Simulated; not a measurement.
## SrBeI₄: geometry relaxation (part 1 of 3)

System: SrBeI₄ (6 atoms in the cell).
Method: DFT, PBEsol, plane waves, PAW, no spin polarisation.

The structure was built on a prototype by a generator; it need not be a known phase. Figures and captions count atoms from 1; the log counts them from 0 in places.

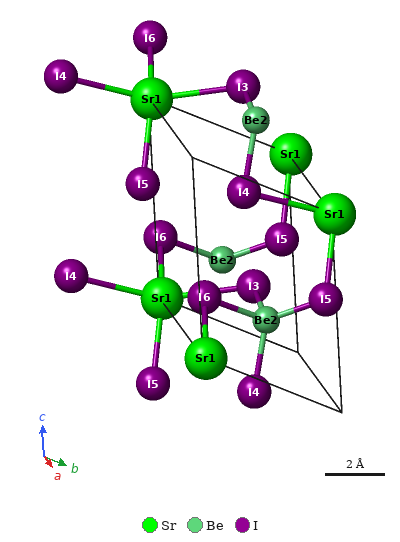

Figure 1. The input geometry (ball-and-stick view of the cell of the calculation, set on other vectors, seen slightly off an axis; bonded neighbours outside the cell are drawn too; atoms are numbered from 1 in the order of the input). An atom can appear more than once, as a periodic image. Near neighbours in the periodic cell (some may lie outside the picture): Sr has 4 I at 3.02 to 3.32 Å; Be has 4 I at 2.22 to 2.58 Å; I has 1 Be at 2.22 to 2.58 Å and 1 Sr at 3.02 to 3.32 Å.

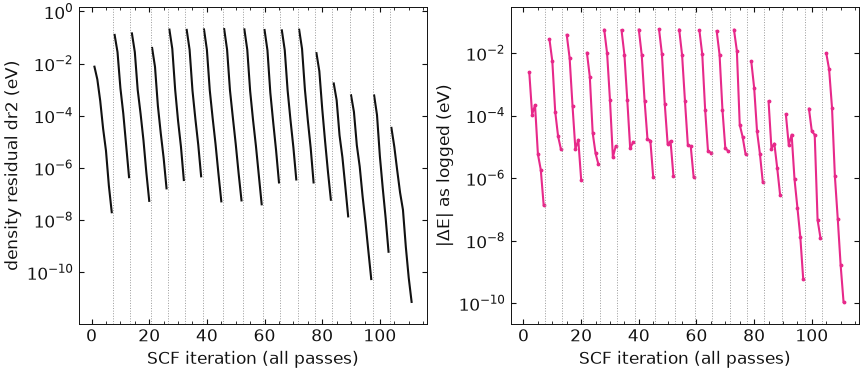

Figure 2. Convergence of the self-consistent field: density residual dr2 and size of the energy change against the SCF iteration. The dotted lines part the SCF passes of the relaxation: geometry steps, rejected trials and re-solves on a re-selected basis. The 17 passes take 6 to 8 iterations each, 111 in all.

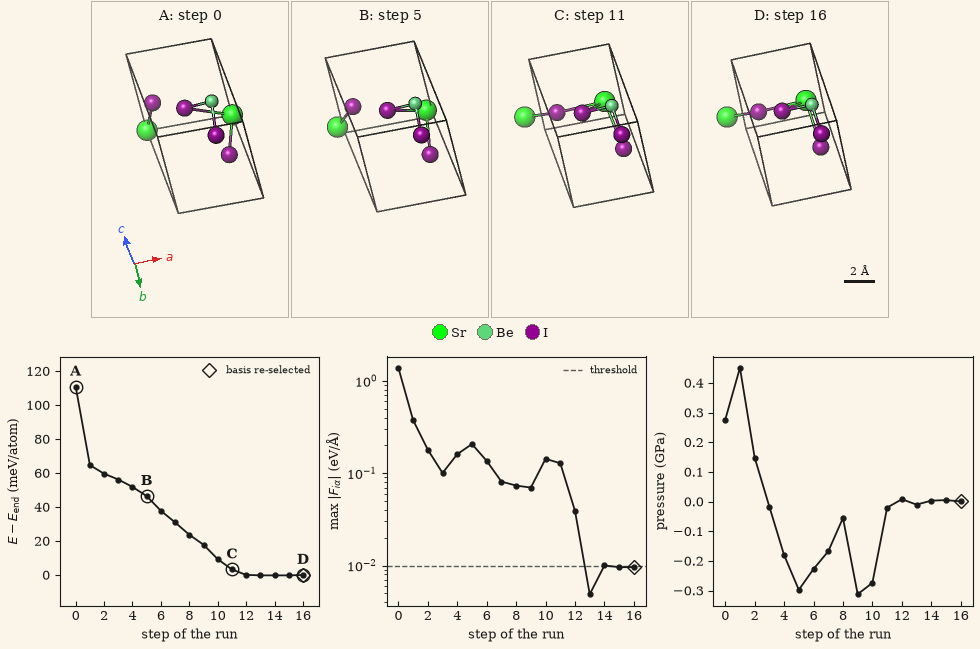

Figure 3. Frames of the relaxation (ball-and-stick view of the cell of the calculation, seen at an oblique angle) above the curves, on which the letters mark them (the first geometry is step 0 here and step 1 in the log).

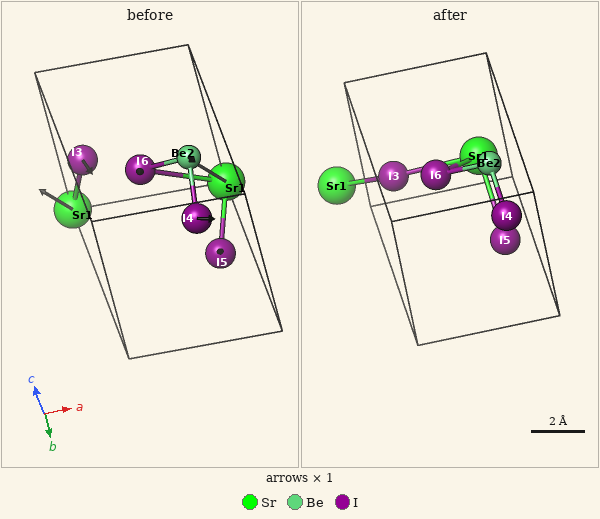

Figure 4. Before (left) and after (right) the relaxation, at one scale (ball-and-stick view of the cell of the calculation, seen at an oblique angle). The black arrows give the displacements (without the part carried along by the change of the cell), at true length. Over 15 geometry steps the energy falls by 111 meV per atom. The largest force component goes from 1.4 to 0.0096 eV/Å. The pressure goes from 0.28 to 0.00 GPa. Sr1 moves most relative to the cell: 1.52 Å. Largest moves by element: Sr 1.52 Å, I 0.72 Å, Be 0.40 Å. The volume changes by −9.4 %, with a 6.768 → 6.593 Å (−2.6 %), b 6.932 → 6.592 Å (−4.9 %), c 6.808 → 6.595 Å (−3.1 %), α 113.2° → 103.7°, β 111.6° → 112.6°, γ 104.5° → 112.3°. Among the contacts that change: Sr1–I4 5.639 → 3.506 Å, Sr1–I3 5.554 → 3.500 Å, Sr1–I5 4.185 → 3.336 Å, Sr1–I6 4.073 → 3.339 Å. New bonds form: Sr1–I3 (5.55 → 3.50 Å), Sr1–I4 (5.64 → 3.51 Å). Among the angles that change: I5–Sr1–I6 74.5° → 130.7°, I5–Sr1–I6 145.7° → 98.7°, I3–Sr1–I5 90.0° → 130.7°. The space group (tolerance 0.01 Å) goes from P1 (No. 1) to C2 (No. 5). A last SCF at the same geometry on a re-selected plane-wave basis shifts the energy by +0.3 meV per atom. (Atoms are counted from 1 in the order of the input.)

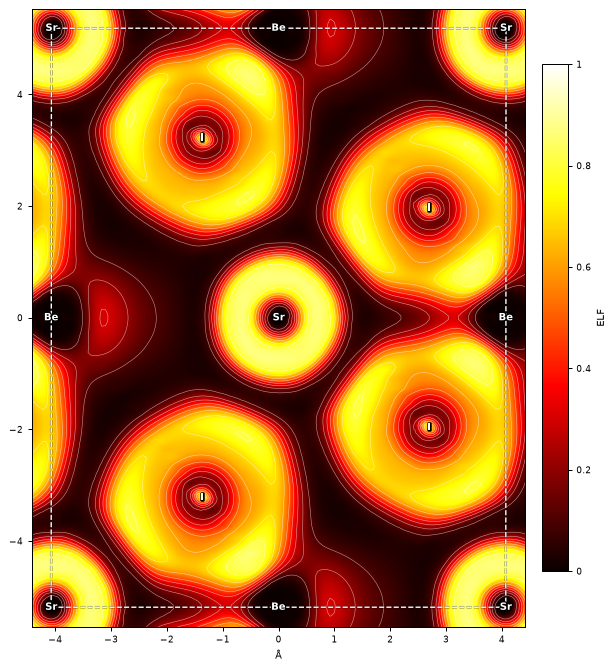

Figure 5. ELF on the (110) plane of the conventional cell. The section cuts through Sr, Be and I sites. Sr–I (3.50 Å): the ELF peaks at about 0.80 in the valence shell of I, 1.4 Å from its nucleus, and drops to about 0.05 between the two atoms, which marks a largely ionic contact. The strong features right at Sr lie inside the PAW spheres (semicore, d or f shells) and say nothing about bonding. In a PAW calculation such maps are meaningful between the atoms, not at the nuclei.

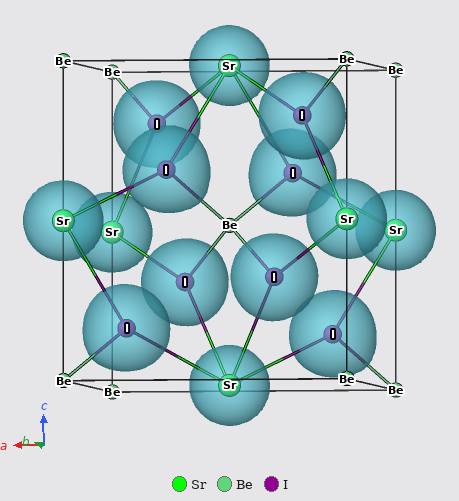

Figure 6. Isosurface of the valence electron density at 0.5 e/Å³ (cyan), seen at an oblique angle. Sticks mark near contacts. The outline is the cell set on symmetry axes. At this value the density breaks into separate islands; it holds about 75 % of the electrons treated as valence (semicore included). It is pinched off along the Be–I (2.40 Å), Sr–I (3.33 Å) and Sr–I (3.50 Å) contacts. On the grid the lowest density along these lines, outside the cores, is 0.33 e/Å³ (Be–I, 2.40 Å), 0.12 e/Å³ (Sr–I, 3.33 Å) and 0.09 e/Å³ (Sr–I, 3.50 Å).

The input that produced these results follows, with the program's output.

Input file
```yaml
crystal:
  lattice:
    - [-3.78799828, 3.7962821374, 4.1288585311]
    - [3.8355136208, -3.8967999858, 4.2607563538]
    - [3.7233057464, 3.8321074523, -4.2184201045]
  atoms:
    - { symbol: Sr, position: [0.0027628398, -0.0159709608, -0.0125264649] }
    - { symbol: Be, position: [0.7626010002, 0.2172109987, 0.4899935677] }
    - { symbol: I, position: [0.139937527, 0.5695525222, 0.9116392995] }
    - { symbol: I, position: [0.6707072887, 0.2352155035, 0.1129075635] }
    - { symbol: I, position: [0.7943501441, 0.8997373889, 0.4676795996] }
    - { symbol: I, position: [0.447236522, 0.3172667521, 0.5576952209] }
kpoints:
  mp_grid: { grid: [4, 4, 4] }
hamiltonian:
  xc: pbesol
scf:
  occupations: { method: fermi_dirac, width: 0.05 }
relax:
  f_tol: 0.01
  cell: {}
  max_steps: 120
output:
  write_density: true
  write_potential: true
  elf: true
  volumetric_format: npy
```

Run as:
```bash
dft run input.yaml --threads 2 --pin off --max-ram 2211MiB --backend cpu --events-out ev --progress --plain --runs-dir out
```

Output
```
Engine: dft, aarch64-unknown-linux-gnu
Pseudopotentials: kind: paw
Pseudopotential: Sr, paw, valence charge 10, recommended cutoff 420 eV (normal), Sr.paw
Pseudopotential: Be, paw, valence charge 2, recommended cutoff 420 eV (normal), Be.paw
Pseudopotential: I, paw, valence charge 17, recommended cutoff 420 eV (normal), I.paw
Functional definition: PBEsol
  exchange = pbesol_x
  correlation = pbesol_c
Crystal: 6 atoms, lattice volume = 241.820 Å³
Basis set: ecut = 420 eV, 4741 PW (Γ), exchange–correlation on 96×96×96 points (8 copies of the dense FFT grid, shifted against one another)
Bands: 48, of which v1, the nominal top of the filled ones, is band 40 counted from 1 (39 counted from 0)
Symmetry: 1 space group operations
Space group: P1 (ITA 1), of the structure as read, at distance tolerance 6.2e-5 Å
k-points: 36 of 64 (time reversal used)
Non-local potential: Sr, projectors of the file, l = 0: 3, l = 1: 2, l = 2: 2
Non-local potential: Be, projectors of the file, l = 0: 2, l = 1: 2, l = 2: 1
Non-local potential: I, projectors of the file, l = 0: 2, l = 1: 2, l = 2: 2, l = 3: 2
PAW form: soft (Blöchl's): semilocal exchange-correlation on the pseudo side does not see the compensation charge
PAW frozen core: Sr, regenerated for the run's functional, and the local potential with it (the file was generated under x = pbe(κ = 0.804, μ = 0.2195149727645171), c = pbe(β = 0.06672455060314922))
PAW frozen core: Be, regenerated for the run's functional, and the local potential with it (the file was generated under x = pbe(κ = 0.804, μ = 0.2195149727645171), c = pbe(β = 0.06672455060314922))
PAW frozen core: I, regenerated for the run's functional, and the local potential with it (the file was generated under x = pbe(κ = 0.804, μ = 0.2195149727645171), c = pbe(β = 0.06672455060314922))
PAW one-centre angular grid: Sr, 110 points (default); XC on 64 Gauss nodes
PAW one-centre angular grid: Be, 110 points (default); XC on 64 Gauss nodes
PAW one-centre angular grid: I, 590 points (default); XC on 64 Gauss nodes
Initial density: superposition of atomic densities (neutral atoms: chi_scale 0, normalization atom), corrected by the library's trained network
Initial wavefunctions: pseudopotential atomic-orbital guess
Functional: x = pbesol(κ = 0.804, μ = 0.12345679012345678), c = pbesol(β = 0.046)
SCF iter   1: F=—  HF=-33317.629066 eV  |F-HF|=—  |Δ(HF+E_count)|=         —  Δρ=1.86e-3  dr2=7.56e-3  ethr=1.77e-3  ⟨swp⟩=13.1  Hψ=9324  notcnv=0
preconditioner: auto → Resta (q_TF=auto, 2.269 Å⁻¹)  ε∞=3.3  [insulator: Δε(μ)=3.325 eV  Ē_g=8.994 eV  σ=0.050 eV  W_gap=1.00  n_scr=50 (ndim 8)  ℏωp=13.5 eV  f_vac=0.150  D(μ)=0.00/eV (n_scr^D=0)  ε∞_Penn≈3.3]
SCF iter   2: F=—  HF=-33317.631519 eV  |F-HF|=—  |Δ(HF+E_count)|=   2.45e-3  Δρ=1.06e-3  dr2=2.47e-3  ethr=9.45e-6  ⟨swp⟩=2.6  Hψ=3306  notcnv=0  defer=44
SCF iter   3: F=—  HF=-33317.631627 eV  |F-HF|=—  |Δ(HF+E_count)|=   1.08e-4  Δρ=4.09e-4  dr2=3.73e-4  ethr=3.09e-6  ⟨swp⟩=3.0  Hψ=2938  notcnv=0  defer=44
SCF iter   4: F=—  HF=-33317.631845 eV  |F-HF|=—  |Δ(HF+E_count)|=   2.18e-4  Δρ=8.65e-5  dr2=3.22e-5  ethr=4.66e-7  ⟨swp⟩=2.0  Hψ=2064  notcnv=0  defer=44
SCF iter   5: F=—  HF=-33317.631851 eV  |F-HF|=—  |Δ(HF+E_count)|=   5.80e-6  Δρ=3.01e-5  dr2=4.52e-6  ethr=4.03e-8  ⟨swp⟩=2.0  Hψ=2205  notcnv=0  defer=44
SCF iter   6: F=—  HF=-33317.631853 eV  |F-HF|=—  |Δ(HF+E_count)|=   1.83e-6  Δρ=6.24e-6  dr2=2.07e-7  ethr=5.66e-9  ⟨swp⟩=2.9  Hψ=3014  notcnv=0  defer=44
SCF iter   7: F=-33317.631853 eV  HF=-33317.631853 eV  |F-HF|=3.30e-9  |Δ(HF+E_count)|=   1.36e-7  Δρ=2.53e-6  dr2=1.98e-8  ethr=1.25e-10  ⟨swp⟩=10.9  Hψ=12523  notcnv=0
SCF 1 converged in 7 iterations: F = -33317.631853 eV  dr2 = 1.98e-8
  greatest PAW one-centre occupation: 0.999 electrons in one spin orbital (limit 2), on the I atom at site 4 (counted from 0), in its partial waves of l = 2
relax step   1: F+E_penalty+E_count = -33317.63185273 eV  Δ(F+E_penalty+E_count) = +0.000e0 eV  max|allowed force component| = 1.388e0 eV/Å  Δτ_max = 0.0000 Å  P = +0.276 GPa  Ω = 241.820 Å³  (7 SCF iters, dr2 threshold 1.00e-7 eV, accepted)
Crystal: 6 atoms, lattice volume = 242.575 Å³
Basis set: ecut = 420 eV, 4749 PW (Γ), exchange–correlation on 96×96×96 points (8 copies of the dense FFT grid, shifted against one another)
Initial density: handed on by an earlier stage of this run
Initial wavefunctions: those handed on with the density
iter 1 solved again at ethr=1.52e-4 eV; its pass at ethr=3.10e-3 eV (dr2=1.22e-1 eV) is discarded
SCF iter   1: F=—  HF=-33317.941756 eV  |F-HF|=—  |Δ(HF+E_count)|=         —  Δρ=7.21e-3  dr2=1.25e-1  ethr=1.52e-4  ⟨swp⟩=2.0  Hψ=9958  notcnv=0
preconditioner: auto → Resta (q_TF=auto, 2.268 Å⁻¹)  ε∞=3.2  [insulator: Δε(μ)=3.368 eV  Ē_g=9.096 eV  σ=0.050 eV  W_gap=1.00  n_scr=50 (ndim 8)  ℏωp=13.5 eV  f_vac=0.152  D(μ)=0.00/eV (n_scr^D=0)  ε∞_Penn≈3.2]
SCF iter   2: F=—  HF=-33317.914093 eV  |F-HF|=—  |Δ(HF+E_count)|=   2.77e-2  Δρ=3.51e-3  dr2=2.74e-2  ethr=1.52e-4  ⟨swp⟩=3.4  Hψ=2689  notcnv=0
SCF iter   3: F=—  HF=-33317.908651 eV  |F-HF|=—  |Δ(HF+E_count)|=   5.44e-3  Δρ=6.22e-4  dr2=1.15e-3  ethr=3.42e-5  ⟨swp⟩=2.7  Hψ=2722  notcnv=0
SCF iter   4: F=—  HF=-33317.908783 eV  |F-HF|=—  |Δ(HF+E_count)|=   1.32e-4  Δρ=1.89e-4  dr2=1.21e-4  ethr=1.44e-6  ⟨swp⟩=2.0  Hψ=3176  notcnv=0
SCF iter   5: F=—  HF=-33317.908804 eV  |F-HF|=—  |Δ(HF+E_count)|=   2.17e-5  Δρ=4.46e-5  dr2=7.28e-6  ethr=1.51e-7  ⟨swp⟩=3.0  Hψ=3167  notcnv=0
SCF iter   6: F=-33317.908813 eV  HF=-33317.908812 eV  |F-HF|=5.65e-7  |Δ(HF+E_count)|=   8.20e-6  Δρ=1.20e-5  dr2=4.37e-7  ethr=7.50e-10  ⟨swp⟩=10.0  Hψ=13997  notcnv=0
SCF 2 converged in 6 iterations: F = -33317.908813 eV  dr2 = 4.37e-7
[... from here on the iterations of each SCF are left out, up to the last one ...]
relax step   2: F+E_penalty+E_count = -33317.90881305 eV  Δ(F+E_penalty+E_count) = -2.770e-1 eV  max|allowed force component| = 3.765e-1 eV/Å  Δτ_max = 0.1915 Å  P = +0.451 GPa  Ω = 242.575 Å³  energy of the carried Pulay correction = -7.189e-5 eV  (6 SCF iters, dr2 threshold 6.00e-7 eV, accepted)
Crystal: 6 atoms, lattice volume = 240.004 Å³
Basis set: ecut = 420 eV, 4695 PW (Γ), exchange–correlation on 96×96×96 points (8 copies of the dense FFT grid, shifted against one another)
preconditioner: auto → Resta (q_TF=auto, 2.272 Å⁻¹)  ε∞=3.3  [insulator: Δε(μ)=3.280 eV  Ē_g=9.036 eV  σ=0.050 eV  W_gap=1.00  n_scr=48 (ndim 8)  ℏωp=13.6 eV  f_vac=0.141  D(μ)=0.00/eV (n_scr^D=0)  ε∞_Penn≈3.3]
SCF 3 converged in 7 iterations: F = -33317.939176 eV  dr2 = 5.40e-8
relax step   3: F+E_penalty+E_count = -33317.93917556 eV  Δ(F+E_penalty+E_count) = -3.036e-2 eV  max|allowed force component| = 1.800e-1 eV/Å  Δτ_max = 0.1612 Å  P = +0.148 GPa  Ω = 240.004 Å³  energy of the carried Pulay correction = +1.741e-4 eV  (7 SCF iters, dr2 threshold 6.00e-7 eV, accepted)
Crystal: 6 atoms, lattice volume = 241.241 Å³
Basis set: ecut = 420 eV, 4709 PW (Γ), exchange–correlation on 96×96×96 points (8 copies of the dense FFT grid, shifted against one another)
preconditioner: auto → Resta (q_TF=auto, 2.270 Å⁻¹)  ε∞=3.2  [insulator: Δε(μ)=3.329 eV  Ē_g=9.052 eV  σ=0.050 eV  W_gap=1.00  n_scr=50 (ndim 8)  ℏωp=13.5 eV  f_vac=0.144  D(μ)=0.00/eV (n_scr^D=0)  ε∞_Penn≈3.2]
SCF 4 converged in 6 iterations: F = -33317.959671 eV  dr2 = 1.63e-7
relax step   4: F+E_penalty+E_count = -33317.95967067 eV  Δ(F+E_penalty+E_count) = -2.050e-2 eV  max|allowed force component| = 1.006e-1 eV/Å  Δτ_max = 0.0843 Å  P = -0.017 GPa  Ω = 241.241 Å³  energy of the carried Pulay correction = +5.537e-5 eV  (6 SCF iters, dr2 threshold 6.00e-7 eV, accepted)
Crystal: 6 atoms, lattice volume = 242.604 Å³
preconditioner: auto → Resta (q_TF=auto, 2.268 Å⁻¹)  ε∞=3.2  [insulator: Δε(μ)=3.326 eV  Ē_g=9.027 eV  σ=0.050 eV  W_gap=1.00  n_scr=50 (ndim 8)  ℏωp=13.5 eV  f_vac=0.148  D(μ)=0.00/eV (n_scr^D=0)  ε∞_Penn≈3.2]
SCF 5 converged in 6 iterations: F = -33317.985822 eV  dr2 = 3.41e-7
relax step   5: F+E_penalty+E_count = -33317.98582229 eV  Δ(F+E_penalty+E_count) = -2.615e-2 eV  max|allowed force component| = 1.610e-1 eV/Å  Δτ_max = 0.2000 Å  P = -0.180 GPa  Ω = 242.604 Å³  energy of the carried Pulay correction = -7.467e-5 eV  (6 SCF iters, dr2 threshold 6.00e-7 eV, accepted)
```

The PBEsol relaxation behind this (6 atoms in its input) took 5 min of wall time on 2 threads of Arm Neoverse V1, with a peak memory of 0.67 GiB. The host was shared, so the time is rough. The program was a development build.
